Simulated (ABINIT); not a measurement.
# AlH3 (Pm-3m): zone-centre phonons, part 3 of 3

Which modes does AlH3 (Pm-3m) have at the zone centre?

ABINIT 10.8.3; DFT LDA, scalar-relativistic, plane waves, HGH norm-conserving pseudopotentials.

So far. Step 6 (Self-consistent run for the response): The cell stands at -0.87 GPa: the relaxation ran with a smoothed and higher cutoff, and the difference is a stress of the finite basis. Step 7 (Zone-centre response): The acoustic modes at Γ come out as far as 1.6 cm⁻¹ from zero, where they should vanish, a small numerical error. The relaxed cell has a = 3.387 Å (conventional setting).

The structure was built from a prototype and need not be the compound's stable phase.

### 8. Zone-centre analysis

anaddb reads the merged derivatives and imposes the acoustic sum rule.

File anaddb.abi:

```
ddb_filepath "gamma_DDB"
output_file "anaddb.abo"
outdata_prefix "anaddb"
asr 1
chneut 1
enunit 2
eivec 1
nph1l 1
qph1l 0.0 0.0 0.0 1.0
```

File mrgddb.in:

```
gamma_DDB
merged
2
dfpt_gammao_DDB
gso_DDB
```

The run is started by

```
> mrgddb < mrgddb.in > mrgddb.log
> OMP_NUM_THREADS=1 anaddb anaddb.abi > anaddb.log
```

anaddb.abo, the main output file:

```text
-outvars_anaddb: echo values of input variables ----------------------

 Miscellaneous information :
      enunit         2
       eivec         1
         asr         1
 First list of wavevector (reduced coord.) :
       nph1l         1
       qph1l
                     0.00000000E+00  0.00000000E+00  0.00000000E+00    1.000E+00

================================================================================

 read the DDB information and perform some checks

  ==== Info on the Cryst% object ====
 Real(R)+Recip(G) space primitive vectors, cartesian coordinates (Bohr,Bohr^-1):
 R(1)=  6.4007143  0.0000000  0.0000000  G(1)=  0.1562326  0.0000000  0.0000000
 R(2)=  0.0000000  6.4007143  0.0000000  G(2)=  0.0000000  0.1562326  0.0000000
 R(3)=  0.0000000  0.0000000  6.4007143  G(3)=  0.0000000  0.0000000  0.1562326
 Unit cell volume ucvol=  2.6223178E+02 bohr^3
 Angles (23,13,12)=  9.00000000E+01  9.00000000E+01  9.00000000E+01 degrees
 Time-reversal symmetry is present
 Reduced atomic positions [iatom, xred, symbol]:
    1)    0.0000000  0.0000000  0.0000000  Al
    2)    0.5000000  0.0000000  0.0000000   H
    3)    0.0000000  0.5000000  0.0000000   H
    4)    0.0000000  0.0000000  0.5000000   H

 DDB file with 3 blocks has been read.

================================================================================

 Treat the first list of vectors

  Phonon wavevector (reduced coordinates) :  0.00000  0.00000  0.00000
 Phonon energies in Hartree :
   0.000000E+00  0.000000E+00  0.000000E+00  2.143488E-03  2.143488E-03
   2.143488E-03  2.539809E-03  2.539809E-03  2.539809E-03  8.556003E-03
   8.556003E-03  8.556003E-03
 Phonon energies in meV     :
-  0.000000E+00  0.000000E+00  0.000000E+00  5.832728E+01  5.832728E+01
-  5.832728E+01  6.911174E+01  6.911174E+01  6.911174E+01  2.328207E+02
-  2.328207E+02  2.328207E+02
 Phonon frequencies in cm-1    :
-  0.000000E+00  0.000000E+00  0.000000E+00  4.704413E+02  4.704413E+02
-  4.704413E+02  5.574237E+02  5.574237E+02  5.574237E+02  1.877826E+03
-  1.877826E+03  1.877826E+03
 Phonon frequencies in Thz     :
-  0.000000E+00  0.000000E+00  0.000000E+00  1.410347E+01  1.410347E+01
-  1.410347E+01  1.671114E+01  1.671114E+01  1.671114E+01  5.629579E+01
-  5.629579E+01  5.629579E+01
 Phonon energies in Kelvin  :
-  0.000000E+00  0.000000E+00  0.000000E+00  6.768600E+02  6.768600E+02
-  6.768600E+02  8.020084E+02  8.020084E+02  8.020084E+02  2.701772E+03
-  2.701772E+03  2.701772E+03

 Eigendisplacements
 (will be given, for each mode : in cartesian coordinates
   for each atom the real part of the displacement vector,
   then the imaginary part of the displacement vector - absolute values smaller than 1.0d-7 are set to zero)
  Mode number    1   Energy    0.000000E+00
 Attention : low frequency mode.
   (Could be unstable or acoustic mode)
-  1  0.00000000E+00  0.00000000E+00  4.27583103E-03
-     0.00000000E+00  0.00000000E+00  0.00000000E+00
-  2  0.00000000E+00  0.00000000E+00  4.27583107E-03
-     0.00000000E+00  0.00000000E+00  0.00000000E+00
-  3  0.00000000E+00  0.00000000E+00  4.27583107E-03
-     0.00000000E+00  0.00000000E+00  0.00000000E+00
-  4  0.00000000E+00  0.00000000E+00  4.27583106E-03
-     0.00000000E+00  0.00000000E+00  0.00000000E+00
  Mode number    2   Energy    0.000000E+00
 Attention : low frequency mode.
   (Could be unstable or acoustic mode)
-  1  5.24582664E-07  4.27583100E-03  0.00000000E+00
-     0.00000000E+00  0.00000000E+00  0.00000000E+00
-  2  5.24582667E-07  4.27583104E-03  0.00000000E+00
-     0.00000000E+00  0.00000000E+00  0.00000000E+00
-  3  5.24582668E-07  4.27583103E-03  0.00000000E+00
-     0.00000000E+00  0.00000000E+00  0.00000000E+00
-  4  5.24582668E-07  4.27583104E-03  0.00000000E+00
-     0.00000000E+00  0.00000000E+00  0.00000000E+00
  Mode number    3   Energy    0.000000E+00
 Attention : low frequency mode.
   (Could be unstable or acoustic mode)
-  1  4.27583100E-03 -5.24583096E-07  0.00000000E+00
-     0.00000000E+00  0.00000000E+00  0.00000000E+00
-  2  4.27583103E-03 -5.24583101E-07  0.00000000E+00
-     0.00000000E+00  0.00000000E+00  0.00000000E+00
-  3  4.27583104E-03 -5.24583100E-07  0.00000000E+00
-     0.00000000E+00  0.00000000E+00  0.00000000E+00
-  4  4.27583104E-03 -5.24583101E-07  0.00000000E+00
-     0.00000000E+00  0.00000000E+00  0.00000000E+00
  Mode number    4   Energy    2.143488E-03
-  1  0.00000000E+00  0.00000000E+00 -1.28428469E-03
-     0.00000000E+00  0.00000000E+00  0.00000000E+00
-  2  0.00000000E+00  1.98687717E-07  1.56654986E-02
-     0.00000000E+00  0.00000000E+00  0.00000000E+00
-  3 -3.31626074E-07  0.00000000E+00  1.56654986E-02
-     0.00000000E+00  0.00000000E+00  0.00000000E+00
-  4 -3.31626074E-07  1.98687717E-07  3.04801048E-03
-     0.00000000E+00  0.00000000E+00  0.00000000E+00
  Mode number    5   Energy    2.143488E-03
-  1  2.36726798E-07  1.28428466E-03  0.00000000E+00
-     0.00000000E+00  0.00000000E+00  0.00000000E+00
-  2 -5.61826960E-07 -1.56654984E-02  1.98626586E-07
-     0.00000000E+00  0.00000000E+00  0.00000000E+00
-  3 -2.88755552E-06 -3.04801043E-03  1.98626586E-07
-     0.00000000E+00  0.00000000E+00  0.00000000E+00
-  4 -2.88755552E-06 -1.56654984E-02  0.00000000E+00
-     0.00000000E+00  0.00000000E+00  0.00000000E+00
  Mode number    6   Energy    2.143488E-03
-  1  1.28428466E-03 -2.36726453E-07  0.00000000E+00
-     0.00000000E+00  0.00000000E+00  0.00000000E+00
-  2 -3.04801043E-03  2.88755131E-06 -3.31662692E-07
-     0.00000000E+00  0.00000000E+00  0.00000000E+00
-  3 -1.56654984E-02  5.61826142E-07 -3.31662692E-07
-     0.00000000E+00  0.00000000E+00  0.00000000E+00
-  4 -1.56654984E-02  2.88755131E-06  0.00000000E+00
-     0.00000000E+00  0.00000000E+00  0.00000000E+00
  Mode number    7   Energy    2.539809E-03
-  1  0.00000000E+00  0.00000000E+00  0.00000000E+00
-     0.00000000E+00  0.00000000E+00  0.00000000E+00
-  2  0.00000000E+00  1.51400847E-05 -1.64963329E-02
-     0.00000000E+00  0.00000000E+00  0.00000000E+00
-  3 -4.34729360E-06  0.00000000E+00  1.64963329E-02
-     0.00000000E+00  0.00000000E+00  0.00000000E+00
-  4  4.34729360E-06 -1.51400847E-05  0.00000000E+00
-     0.00000000E+00  0.00000000E+00  0.00000000E+00
  Mode number    8   Energy    2.539809E-03
-  1  0.00000000E+00  0.00000000E+00  0.00000000E+00
-     0.00000000E+00  0.00000000E+00  0.00000000E+00
-  2  0.00000000E+00  1.64963331E-02  1.51390781E-05
-     0.00000000E+00  0.00000000E+00  0.00000000E+00
-  3  3.81990769E-06  0.00000000E+00 -1.51390781E-05
-     0.00000000E+00  0.00000000E+00  0.00000000E+00
-  4 -3.81990769E-06 -1.64963331E-02  0.00000000E+00
-     0.00000000E+00  0.00000000E+00  0.00000000E+00
  Mode number    9   Energy    2.539809E-03
-  1  0.00000000E+00  0.00000000E+00  0.00000000E+00
-     0.00000000E+00  0.00000000E+00  0.00000000E+00
-  2  0.00000000E+00  3.81591633E-06  4.35079751E-06
-     0.00000000E+00  0.00000000E+00  0.00000000E+00
-  3 -1.64963394E-02  0.00000000E+00 -4.35079751E-06
-     0.00000000E+00  0.00000000E+00  0.00000000E+00
-  4  1.64963394E-02 -3.81591633E-06  0.00000000E+00
-     0.00000000E+00  0.00000000E+00  0.00000000E+00
  Mode number   10   Energy    8.556003E-03
-  1  0.00000000E+00  0.00000000E+00  6.32105856E-04
-     0.00000000E+00  0.00000000E+00  0.00000000E+00
-  2  0.00000000E+00  0.00000000E+00  2.90493879E-03
-     0.00000000E+00  0.00000000E+00  0.00000000E+00
-  3  0.00000000E+00  0.00000000E+00  2.90493879E-03
-     0.00000000E+00  0.00000000E+00  0.00000000E+00
-  4  0.00000000E+00  0.00000000E+00 -2.27307148E-02
-     0.00000000E+00  0.00000000E+00  0.00000000E+00
  Mode number   11   Energy    8.556003E-03
-  1  0.00000000E+00 -6.32105856E-04  0.00000000E+00
-     0.00000000E+00  0.00000000E+00  0.00000000E+00
-  2 -1.68490463E-07 -2.90493879E-03  0.00000000E+00
-     0.00000000E+00  0.00000000E+00  0.00000000E+00
-  3  0.00000000E+00  2.27307148E-02  0.00000000E+00
-     0.00000000E+00  0.00000000E+00  0.00000000E+00
-  4  0.00000000E+00 -2.90493879E-03  0.00000000E+00
-     0.00000000E+00  0.00000000E+00  0.00000000E+00
  Mode number   12   Energy    8.556003E-03
-  1  6.32105856E-04  0.00000000E+00  0.00000000E+00
-     0.00000000E+00  0.00000000E+00  0.00000000E+00
-  2 -2.27307148E-02  0.00000000E+00  0.00000000E+00
-     0.00000000E+00  0.00000000E+00  0.00000000E+00
-  3  2.90493879E-03 -1.68490463E-07  0.00000000E+00
-     0.00000000E+00  0.00000000E+00  0.00000000E+00
-  4  2.90493879E-03  0.00000000E+00  0.00000000E+00
-     0.00000000E+00  0.00000000E+00  0.00000000E+00

 Analysis of degeneracies and characters (maximum tolerance=1.00E-06 a.u.)
 For each vibration mode, or group of modes if degenerate,
 the characters are given for each symmetry operation (see the list in the log file).
 Symmetry characters of vibration mode #   1
       degenerate with vibration modes #   2 to    3
  3.0 -3.0 -1.0  1.0 -1.0  1.0 -1.0  1.0  1.0 -1.0 -1.0  1.0  1.0 -1.0 -1.0  1.0
 -0.0  0.0 -0.0  0.0  0.0 -0.0  0.0 -0.0  1.0 -1.0 -1.0  1.0 -1.0  1.0  1.0 -1.0
 -0.0  0.0  0.0 -0.0  0.0 -0.0 -0.0  0.0  1.0 -1.0  1.0 -1.0 -1.0  1.0 -1.0  1.0
 Symmetry characters of vibration mode #   4
       degenerate with vibration modes #   5 to    6
  3.0 -3.0 -1.0  1.0 -1.0  1.0 -1.0  1.0  1.0 -1.0 -1.0  1.0  1.0 -1.0 -1.0  1.0
  0.0 -0.0 -0.0  0.0 -0.0  0.0  0.0 -0.0  1.0 -1.0 -1.0  1.0 -1.0  1.0  1.0 -1.0
  0.0 -0.0 -0.0  0.0  0.0 -0.0 -0.0  0.0  1.0 -1.0  1.0 -1.0 -1.0  1.0 -1.0  1.0
 Symmetry characters of vibration mode #   7
       degenerate with vibration modes #   8 to    9
  3.0 -3.0 -1.0  1.0 -1.0  1.0 -1.0  1.0 -1.0  1.0  1.0 -1.0 -1.0  1.0  1.0 -1.0
 -0.0  0.0 -0.0  0.0  0.0 -0.0  0.0 -0.0 -1.0  1.0  1.0 -1.0  1.0 -1.0 -1.0  1.0
 -0.0  0.0  0.0 -0.0  0.0 -0.0 -0.0  0.0 -1.0  1.0 -1.0  1.0  1.0 -1.0  1.0 -1.0
 Symmetry characters of vibration mode #  10
       degenerate with vibration modes #  11 to   12
  3.0 -3.0 -1.0  1.0 -1.0  1.0 -1.0  1.0  1.0 -1.0 -1.0  1.0  1.0 -1.0 -1.0  1.0
  0.0 -0.0  0.0 -0.0 -0.0  0.0 -0.0  0.0  1.0 -1.0 -1.0  1.0 -1.0  1.0  1.0 -1.0
  0.0 -0.0 -0.0  0.0 -0.0  0.0  0.0 -0.0  1.0 -1.0  1.0 -1.0 -1.0  1.0 -1.0  1.0
-
```

It took 0.76 s on 1 thread of Intel Xeon at 2.70GHz, shared host.

This step gave:

| Property | Result |
| --- | --- |
| lowest optical zone-centre mode | 470.4 cm⁻¹ |

No LO-TO term; unit eigenvectors of the mass-weighted matrix, from anaddb's displacements. Modes at Γ, with each element's share of the kinetic energy:

| mode | frequency (cm⁻¹) | symmetry | Al % | H % |
| --- | --- | --- | --- | --- |
| 1 | 0.0 | acoustic | 90 | 10 |
| 2 | 0.0 | acoustic | 90 | 10 |
| 3 | 0.0 | acoustic | 90 | 10 |
| 4 | 470.4 | T1u | 8 | 92 |
| 5 | 470.4 | T1u | 8 | 92 |
| 6 | 470.4 | T1u | 8 | 92 |
| 7 | 557.4 | T2u | 0 | 100 |
| 8 | 557.4 | T2u | 0 | 100 |
| 9 | 557.4 | T2u | 0 | 100 |
| 10 | 1877.8 | T1u | 2 | 98 |
| 11 | 1877.8 | T1u | 2 | 98 |
| 12 | 1877.8 | T1u | 2 | 98 |

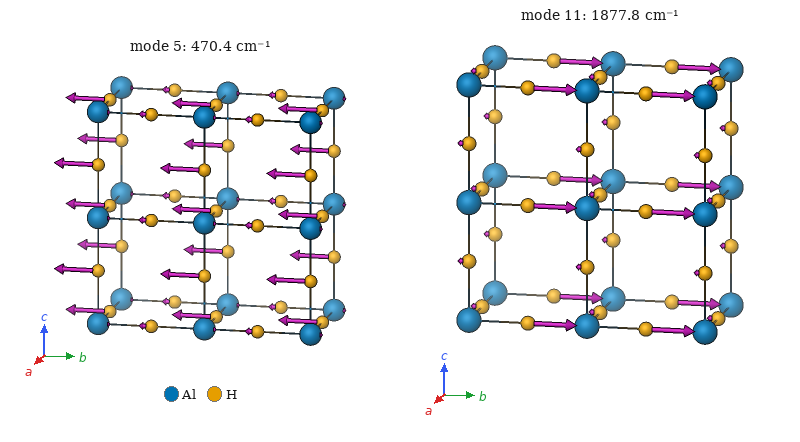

Displacement patterns of modes 5 and 11 at Γ; arrows are exaggerated. 1×2×2 cells are drawn. Some periodic images of atoms are drawn too.

The rule moves no optical mode by more than 0.1 cm⁻¹.

### 9. Outcome

```
space group after relaxation                                           : Pm-3m
volume per atom                                                        : 9.71 Å³
gap on the k-mesh                                                      : 0.331 eV
highest optical zone-centre mode (no LO-TO term)                       : 1878 cm⁻¹
lowest optical zone-centre mode                                        : 470.4 cm⁻¹
imaginary optical modes at the zone centre (no q mesh in this session) : none
```

At the LDA level the optical modes of AlH3 (Pm-3m) at the zone centre run from 470 to 1878 cm⁻¹. The base run prints -0.87 GPa, mostly the error of a finite basis; the relaxation, with a smoothed and higher cutoff, had brought the cell to rest. A gap of 0.33 eV stands on the final mesh although smearing was kept, so ε∞, Born charges and the LO-TO term are missing. These are harmonic frequencies: anharmonic shifts and widths and the lattice's thermal expansion are left out. The Fermi-Dirac smearing of 0.01 Ha is an electronic temperature of 3158 K, which adds a pressure of its own and can shift the volume and soft modes. In a metal the frequencies hang on the k mesh and the smearing, most of all near Kohn anomalies. The structure is a hypothetical one, built on a prototype.

[Host names and launcher messages were left out of these logs when they were recorded.]

[Logs are printed without paths, hosts, clocks, repeated set-up lines and the standing remarks that a program may print on its own settings, such as how far it seeks lower states.]

[Hosts, paths, dates, database ids (printed as entryN), source tags and the programs' standing remarks are cut or masked in the printed files.]
